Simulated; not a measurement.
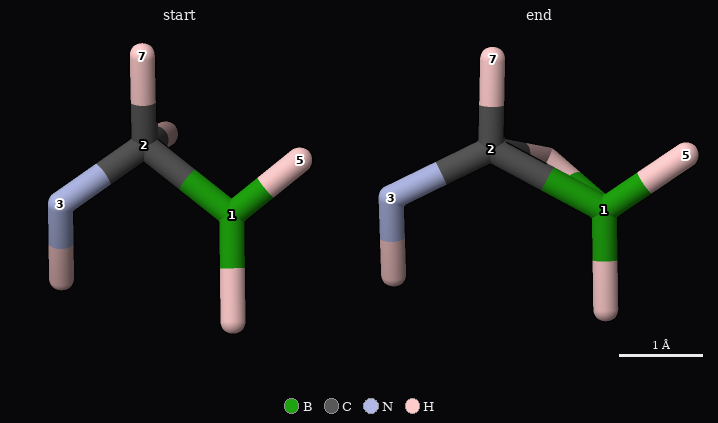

The structure of CH₅BN (multiplicity 2) before (left) and after (right) a relaxation, at one scale.

The picture is a stick view, seen at a tilt.

These are results of an electronic-structure code, UKS PBE-D4/def2-SVP, not measurements.

Input file:
```yaml
crystal:
  periodic: [false, false, false]
  atoms:
    - {symbol: B, position_ang: [-0.327252, 0.474340, -0.663521]}
    - {symbol: C, position_ang: [0.488047, 0.013365, 0.349461]}
    - {symbol: N, position_ang: [0.404034, -1.252921, 0.249285]}
    - {symbol: H, position_ang: [-1.326714, -0.126510, -1.219197]}
    - {symbol: H, position_ang: [-0.009298, 1.481212, -0.794555]}
    - {symbol: H, position_ang: [-0.161761, 0.528762, 1.236662]}
    - {symbol: H, position_ang: [1.586030, 0.426584, 0.478270]}
    - {symbol: H, position_ang: [-0.653084, -1.544832, 0.363596]}
basis:
  gaussian: {orbitals: def2-SVP}
magnetization: {spin_polarized: true, initial_magnetization: 1}
hamiltonian: {xc: pbe, dispersion: d4}
relax: {f_tol: 0.03, max_steps: 250}
```

Run as
```bash
dft run in.yaml --threads 2 --pin off --events-out ev --progress --plain --max-ram 4352MiB
```

Describe what moved and what it gained.

The atom that moves furthest after the best rigid fit is H6 (0.48 Å). Largest moves by element: H 0.48 Å, N 0.37 Å, C 0.20 Å, B 0.19 Å. Near-neighbour distances that change, for instance: B1–N3 2.086 → 2.596 Å, B1–H6 1.908 → 1.450 Å, B1–C2 1.380 → 1.567 Å, B1–H5 1.064 → 1.212 Å. Among the angles between lasting bonds that change: B1–C2–H6 94.5° → 60.6°, B1–C2–N3 103.6° → 125.6°, C2–B1–H5 103.3° → 117.7°. Over 13 accepted moves (16 points after the start) the energy falls by 53.9 kcal/mol. The largest force component goes from 8.7 to 0.028 eV/Å. The line search rejected the trial steps at points 8, 10, 12 of the run, counted from 0. Cost: 35 s on 2 threads of Intel Xeon Platinum 8259CL @ 2.50GHz, with other jobs on the host.
